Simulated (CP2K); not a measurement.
# AlCl3 (aluminium trichloride (monomer)): GFN2-xTB

What is the energy change on altering one bond length of AlCl3 (aluminium trichloride (monomer)) at GFN2-xTB? 

Program for the calculation: CP2K 2026.2.

2 further runs of the same task are left out: 2 set aside as unsound or not needed.

## 1. The molecule

The species is AlCl3 (4 atoms), meant as a singlet with charge 0. As SMILES, `Cl[Al](Cl)Cl`. Geometry: relaxed at PBE0-D4/def2-TZVP.

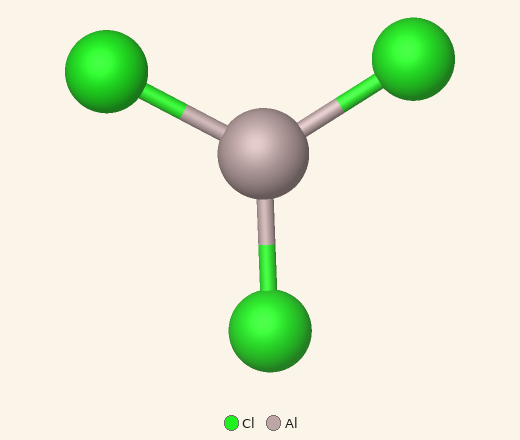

The structure, seen from a chosen angle (chlorine green, aluminium light grey).

## 2. The energy at GFN2-xTB

Contents of qs.inp:

```
&global
 project qs
 run_type ENERGY
 print_level MEDIUM
&end global

&force_eval
 method Quickstep
 &dft
  charge 0
  multiplicity 1
  &qs
   method XTB
   eps_default 1.0E-10
   &xtb
    gfn_type TBLITE
    &tblite
     method GFN2
    &end tblite
    check_atomic_charges F
   &end xtb
  &end qs
  &poisson
   periodic NONE
   poisson_solver ANALYTIC
  &end poisson
  &scf
   scf_guess ATOMIC
   eps_scf 1.0E-06
   max_scf 150
   added_mos 4
   &diagonalization
    algorithm STANDARD
   &end diagonalization
   &mixing
    method DIRECT_P_MIXING
    alpha 0.4
   &end mixing
   &smear ON
    method FERMI_DIRAC
    electronic_temperature [K] 300
   &end smear
  &end scf
  &print
   &moments
    periodic F
    reference COM
    max_moment 1
   &end moments
   &mo ON
    energies T
    occupation_numbers T
    ndigits 6
    &each
     qs_scf 0
    &end each
    add_last NUMERIC
   &end mo
   &hirshfeld OFF
   &end hirshfeld
  &end print
 &end dft
 &subsys
  &cell
   abc [angstrom] 12.9 12.3 13.3
   periodic NONE
  &end cell
  &coord
   Cl    -1.135050    -0.108440     1.726210
   Al     0.000010     0.000000    -0.000020
   Cl     1.741960    -1.104030    -0.163630
   Cl    -0.606920     1.212480    -1.562570
  &end coord
  &topology
   &center_coordinates
   &end center_coordinates
  &end topology
 &end subsys
&end force_eval
```

Run with:

```sh
$ OMP_NUM_THREADS=1 cp2k.psmp -i qs.inp > qs.out 2>&1
```

Log:

```text
CP2K| version string:                                       CP2K version 2026.2
[...]
 GLOBAL| Method name                                                        CP2K
[...]
 GLOBAL| Run type                                                         ENERGY
[...]
                             - Atoms:                                          4
[...]
                             - Spherical basis functions:                     36
[...]
 Number of electrons:                                                         24
[...]
  *** SCF run converged in    15 steps ***
[...]
  Fermi energy:                                                -0.31617927987264
[...]
 TB_DIPOLE| Moment [Debye]          0.00005821      -0.00000445      -0.00009046
 TB_DIPOLE| Derivative [a.u.]       0.00000000       0.00000000       0.00000000
[...]
 ENERGY| Total FORCE_EVAL ( QS ) energy [hartree]            -14.924492550069669
[...]
```

Run time: 1.9 s. Hardware: 1 thread of AMD EPYC (Zen 3), shared host; peak memory 0.19 GiB.

## 3. The distorted shape at the same level

Contents of job.inp:

```
&GLOBAL
  PROJECT_NAME job
  RUN_TYPE ENERGY
  PRINT_LEVEL MEDIUM
&END GLOBAL

&FORCE_EVAL
  METHOD QUICKSTEP
  &DFT
    CHARGE 0
    MULTIPLICITY 1
    # Quickstep
    &QS
      METHOD XTB
      EPS_DEFAULT 1.0E-10
      &XTB
        GFN_TYPE TBLITE
        &TBLITE
          METHOD GFN2
        &END TBLITE
        CHECK_ATOMIC_CHARGES F
      &END XTB
    &END QS
    # cluster boundary conditions
    &POISSON
      PERIODIC NONE
      POISSON_SOLVER ANALYTIC
    &END POISSON
    &SCF
      SCF_GUESS ATOMIC
      EPS_SCF 1.0E-06
      MAX_SCF 150
      ADDED_MOS 4
      &DIAGONALIZATION
        ALGORITHM STANDARD
      &END DIAGONALIZATION
      &MIXING
        METHOD DIRECT_P_MIXING
        ALPHA 0.4
      &END MIXING
      &SMEAR ON
        METHOD FERMI_DIRAC
        ELECTRONIC_TEMPERATURE [K] 300
      &END SMEAR
    &END SCF
    # extra output
    &PRINT
      &MOMENTS
        PERIODIC F
        REFERENCE COM
        MAX_MOMENT 1
      &END MOMENTS
      &MO ON
        ENERGIES T
        OCCUPATION_NUMBERS T
        NDIGITS 6
        &EACH
          QS_SCF 0
        &END EACH
        ADD_LAST NUMERIC
      &END MO
      &HIRSHFELD OFF
      &END HIRSHFELD
    &END PRINT
  &END DFT
  # structure
  &SUBSYS
    &CELL
      ABC [angstrom] 13 12.3 13.5
      PERIODIC NONE
    &END CELL
    &COORD
      Cl    -1.305289    -0.124704     1.985115
      Al     0.000010     0.000000    -0.000020
      Cl     1.741960    -1.104030    -0.163630
      Cl    -0.606920     1.212480    -1.562570
    &END COORD
    &TOPOLOGY
      &CENTER_COORDINATES
      &END CENTER_COORDINATES
    &END TOPOLOGY
  &END SUBSYS
&END FORCE_EVAL
```

Run with:

```sh
$ OMP_NUM_THREADS=1 cp2k.psmp -i job.inp -o job.out
```

Log:

```text
CP2K| version string:                                       CP2K version 2026.2
[...]
 GLOBAL| Method name                                                        CP2K
[...]
 GLOBAL| Run type                                                         ENERGY
[...]
                             - Atoms:                                          4
[...]
                             - Spherical basis functions:                     36
[...]
 Number of electrons:                                                         24
[...]
  *** SCF run converged in    18 steps ***
[...]
  Fermi energy:                                                -0.33807394790198
[...]
 TB_DIPOLE| Moment [Debye]          0.79888015       0.07631506      -1.21496206
 TB_DIPOLE| Derivative [a.u.]       0.00000000       0.00000000       0.00000000
[...]
 ENERGY| Total FORCE_EVAL ( QS ) energy [hartree]            -14.902379833183604
[...]
```

Wall time 2.2 s (1 thread of AMD EPYC (Zen 3), shared host); peak memory 0.18 GiB.

## 4. Outcome

Level: GFN2-xTB.

| quantity | value |
| --- | --- |
| first shape: total energy | -14.92449 Eh |
| first shape: dipole moment (from atomic charges alone) | 0.00 D |
| first shape: HOMO energy | -12.06 eV |
| first shape: LUMO energy | -7.71 eV |
| first shape: HOMO–LUMO gap | 4.36 eV |
| first shape: dispersion energy | -9.19 kJ/mol |
| distorted shape: total energy | -14.90238 Eh |
| distorted shape: dipole moment (from atomic charges alone) | 1.46 D |
| distorted shape: HOMO energy | -11.76 eV |
| distorted shape: LUMO energy | -8.30 eV |
| distorted shape: HOMO–LUMO gap | 3.46 eV |
| distorted shape: dispersion energy | -8.90 kJ/mol |
| energy change with the Cl1–Al2 bond stretched from 2.069 to 2.379 Å | 0.602 eV |

In words: With the Cl1–Al2 bond stretched from 2.069 to 2.379 Å the energy rises by 0.60 eV (13.9 kcal/mol). The first shape isn't relaxed at this level, so the change isn't measured from a minimum. The dipole (distorted shape) comes from point charges on the atoms alone, without atomic dipoles, so it is partial.
